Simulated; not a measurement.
# C₂HGeO (charge −1): what the fields show

```xyz
5

C    -0.3304    0.0356   -0.4596
C     0.4922    0.3325    0.6114
Ge   -0.2294    1.9217   -0.4175
O     1.1628   -0.1665    1.5203
H    -0.7099   -0.8927   -0.9157
```

Geometry: PBE0-D3(BJ)/def2-SVPD; the highest occupied orbital lies above zero, a sign that basis and functional describe the outermost electron poorly.

These are results of isolated molecule in a Gaussian basis; Kohn-Sham density functional theory, functional PBE0, not measurements.

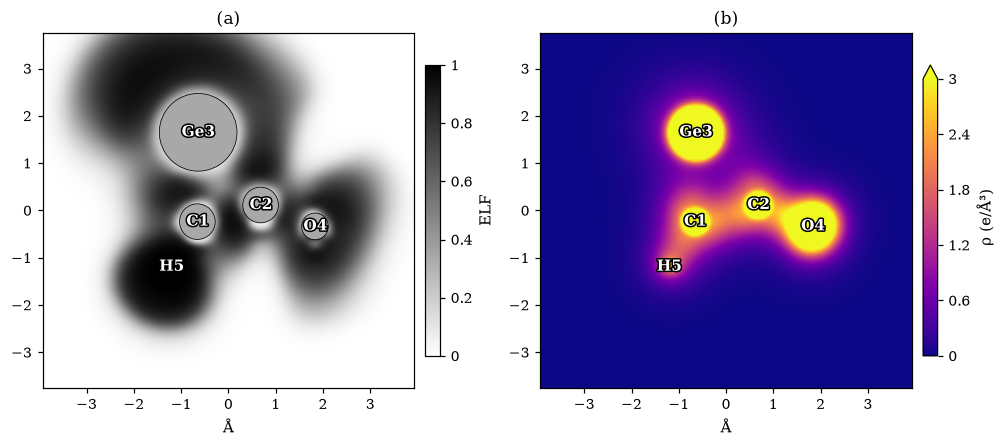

Figure 1. (a) ELF; (b) total electron density on the molecular plane. Grey discs cover the atomic cores in the ELF map.

**Describe what can be read from this map.**

- The section cuts through C, Ge, O and H sites.
- C–O (1.23 Å): the density is about 3.1 e/Å³ at the midpoint; the ELF peaks at about 0.85 between the atoms; a short, strongly polar bond.
- C–C (1.38 Å): ρ at the midpoint is about 2.1 e/Å³; the ELF peaks at about 0.90 between the atoms; a covalent bond.
- C–Ge (1.89 Å): ρ is about 0.84 e/Å³ halfway; the ELF peaks at about 0.80 in the valence shell of C, 0.6 Å from its nucleus, and is about 0.40 at the midpoint.
- C–H (1.10 Å): ρ is about 1.9 e/Å³ halfway; the ELF climbs to about 1 towards the hydrogen, as it does in any bond to H; a covalent bond by its length.
- C–Ge (2.03 Å): ρ is about 0.69 e/Å³ halfway; the ELF peaks at about 0.70 in the valence shell of C, 0.7 Å from its nucleus, and is about 0.40 at the midpoint.
- The ELF also peaks beside O4, away from the bonds: lone-pair regions.

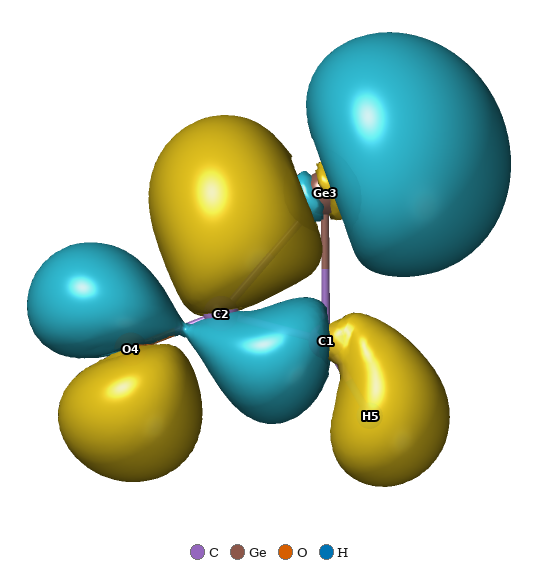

Figure 2. The HOMO at ±0.06 Å⁻³ᐟ² (yellow and cyan are the two phases), seen across its widest extent.

**Describe this orbital and give its energy.**

By Hirshfeld shares it lies mainly on Ge3 (about 35 %), O4 (about 30 %), C2 (about 20 %) and C1 (about 10 %); it is symmetric in the molecular plane (an in-plane orbital: σ, lone-pair or in-plane π type). Its energy is 0.09 eV.

The run behind this (5 atoms in its input) took 4.2 s (wall time) on 2 threads of Arm Neoverse V1. Command: `dft run input.yaml --threads 2 --pin off --max-ram 4350MiB --events-out events.jsonl --progress --plain --runs-dir runs`. The host was shared with other jobs. The program was a development build.
